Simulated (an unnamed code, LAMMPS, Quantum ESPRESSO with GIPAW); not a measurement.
# P8Li12O26: 17O MQMAS, from peak positions to sites

The model is a phosphate glass of 46 atoms, P8Li12O26, relaxed by DFT; shifts by GIPAW (PBE, against liquid water), field gradients by PAW. The triple-quantum MAS spectrum is simulated at 20 T (115.5 MHz, spin 5/2), sheared, with both axes in ppm so that δ_F1 = δ_iso − (10/17) δ_QIS and the centre of gravity δ_F2 = δ_iso + δ_QIS.

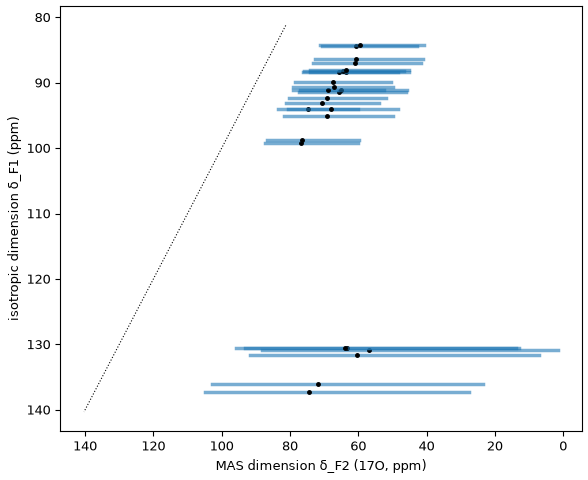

Each bar is the ridge of one atom, or of like atoms, drawn over its width; the dot is its centre of gravity, and the dotted line is δ_F1 = δ_F2.

| ridge | atoms | δ_F1 (ppm) | δ_F2 (ppm) |
| --- | --- | --- | --- |
| 1 | 1 | 137.32 | 74.54 |
| 2 | 1 | 136.06 | 71.71 |
| 3 | 1 | 131.56 | 60.31 |
| 4 | 1 | 130.88 | 56.96 |
| 5 | 1 | 130.63 | 63.25 |
| 6 | 1 | 130.58 | 63.86 |
| 7 | 1 | 99.17 | 76.75 |
| 8 | 1 | 98.83 | 76.46 |
| 9 | 1 | 95.02 | 69.10 |
| 10 | 1 | 94.05 | 74.59 |
| 11 | 1 | 94.04 | 67.85 |
| 12 | 1 | 93.11 | 70.71 |
| 13 | 1 | 92.29 | 69.24 |
| 14 | 1 | 91.43 | 65.51 |
| 15 | 1 | 91.07 | 65.17 |
| 16 | 1 | 91.07 | 69.01 |
| 17 | 1 | 90.60 | 66.97 |
| 18 | 1 | 89.97 | 67.30 |
| 19 | 1 | 88.32 | 63.63 |
| 20 | 1 | 88.31 | 65.56 |
| 21 | 1 | 88.26 | 64.45 |
| 22 | 1 | 88.07 | 63.57 |
| 23 | 1 | 86.94 | 61.04 |
| 24 | 1 | 86.45 | 60.54 |
| 25 | 1 | 84.32 | 60.64 |
| 26 | 1 | 84.25 | 59.38 |

**Question.** Find δ_iso and P_Q for each ridge.

δ_iso = (17 δ_F1 + 10 δ_F2) / 27 and δ_QIS = (17/27)(δ_F2 − δ_F1) = −6000 (P_Q/ν0)² ppm, with P_Q = |C_Q| (1 + η²/3)^½.

| ridge | δ_iso (ppm) | P_Q (MHz) | surroundings in the model | mean bond (Å) | bridge angle (°) |
| --- | --- | --- | --- | --- | --- |
| 1 | 114.1 | 9.37 | bridging P-O-P | 1.620 | 143 |
| 2 | 112.2 | 9.49 | bridging P-O-P | 1.627 | 140 |
| 3 | 105.2 | 9.99 | bridging P-O-P | 1.606 | 159 |
| 4 | 103.5 | 10.17 | bridging P-O-P | 1.605 | 161 |
| 5 | 105.7 | 9.71 | bridging P-O-P | 1.609 | 150 |
| 6 | 105.9 | 9.66 | bridging P-O-P | 1.614 | 147 |
| 7 | 90.9 | 5.60 | non-bridging P-O | 1.539 | - |
| 8 | 90.5 | 5.59 | non-bridging P-O | 1.516 | - |
| 9 | 85.4 | 6.02 | non-bridging P-O | 1.500 | - |
| 10 | 86.8 | 5.22 | non-bridging P-O | 1.492 | - |
| 11 | 84.3 | 6.05 | non-bridging P-O | 1.513 | - |
| 12 | 84.8 | 5.60 | non-bridging P-O | 1.541 | - |
| 13 | 83.8 | 5.68 | non-bridging P-O | 1.540 | - |
| 14 | 81.8 | 6.02 | non-bridging P-O | 1.498 | - |
| 15 | 81.5 | 6.02 | non-bridging P-O | 1.515 | - |
| 16 | 82.9 | 5.56 | non-bridging P-O | 1.555 | - |
| 17 | 81.8 | 5.75 | non-bridging P-O | 1.509 | - |
| 18 | 81.6 | 5.63 | non-bridging P-O | 1.544 | - |
| 19 | 79.2 | 5.88 | non-bridging P-O | 1.561 | - |
| 20 | 79.9 | 5.64 | non-bridging P-O | 1.535 | - |
| 21 | 79.4 | 5.77 | non-bridging P-O | 1.528 | - |
| 22 | 79.0 | 5.86 | non-bridging P-O | 1.505 | - |
| 23 | 77.3 | 6.02 | non-bridging P-O | 1.514 | - |
| 24 | 76.9 | 6.02 | non-bridging P-O | 1.525 | - |
| 25 | 75.6 | 5.76 | non-bridging P-O | 1.553 | - |
| 26 | 75.0 | 5.90 | non-bridging P-O | 1.505 | - |

The last columns come from the model and can't be read from the spectrum alone. Sites with P_Q over about 8 MHz are hard to excite and would be weak in a measured spectrum. By surroundings the 17O shifts are bridging P-O-P: 103.5 to 114.1; non-bridging P-O: 75.0 to 90.9 ppm. The shares of structural units belong to this one small cell, cooled at 50 K/ps, and are not those of a real glass. In tests on four oxide crystals this set-up gave field gradients 4 to 9 % above those of a second PAW code at oxygen, and 6 % below at Al in corundum. The response used a single k-point, (¼, ¼, ¼). In tests on three oxide cells of about 25 atoms that left errors of 1 to 3.5 ppm on Si and Al, under 1 ppm on B, Li and H and 5 to 12 ppm on O (r.m.s., against a shifted 2×2×2 mesh); other nuclei were not tested. Spans missed by up to 10 ppm on Si and Al and by tens of ppm on O, so none are given for anions. The reference line of 17O has a scatter of 5.0 ppm.

Wall times in the study that this comes from, which may hold more runs than are used here (PBE, Li6P4O13, 46 atoms), on shared hosts:

| program | run | k-mesh | cutoff | hardware | wall time |
| --- | --- | --- | --- | --- | --- |
| unnamed code | SCF and fields at the nuclei | 2×2×2 | 420 eV | 4 threads of Arm Neoverse V1 | 28 s |

Each time is that of one step. Some steps read the files of earlier runs, which need not all be listed here.

[Hosts, paths, dates, database ids (printed as entryN), source tags and the programs' standing remarks are cut or masked in the printed files.]

[Where a shifted k mesh is named, it is that of the shielding runs; field gradients and relaxations by the unnamed code can have run on the unshifted mesh.]

[This study's Quantum ESPRESSO runs used a patched development version (8.0dev).]
